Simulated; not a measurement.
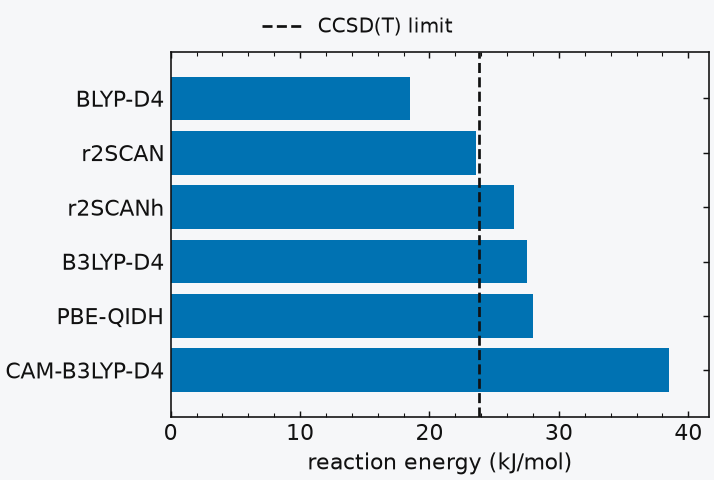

Electronic reaction energy of CH₆BClSi (BC([SiH3])Cl) + HI (I) → CH₃BClI (BC(Cl)I) + SiH₄ ([SiH4]) (SMILES in brackets) at several levels (functionals in def2-TZVPP unless a basis is named), isolated molecules at PBE0-D4 triple-zeta geometries, minima by their frequencies, no zero-point or thermal terms. The line is frozen-core CCSD(T) at the basis limit (MP2 extrapolated from triple and quadruple zeta, plus CCSD(T) less MP2 in a smaller set). PBE-QIDH holds a correlation term that converges slowly with the basis, so part of the distance to the limit is basis error. No dispersion term is added to r2SCAN, r2SCANh and PBE-QIDH. Core potentials past Kr.

Which level comes closest to the line (CCSD(T) limit), and which misses most?

Answer. Closest r2SCAN (23.6 kJ/mol), against 23.8 kJ/mol; farthest CAM-B3LYP-D4 (38.5 kJ/mol).

What do zero-point energy and temperature add?

Answer. Zero-point change 4.0 kJ/mol; at 298.15 K and 1 bar the CCSD(T) limit plus thermal terms gives an enthalpy of reaction of 26.1 and a free energy of 29.4 kJ/mol (harmonic PBE0-D4 modes, ideal gas).

Known limits of this run: outer-core shells are correlated without core-valence functions, which makes the correlated values less sure; spin-orbit coupling is left out, and with I it can shift these values.
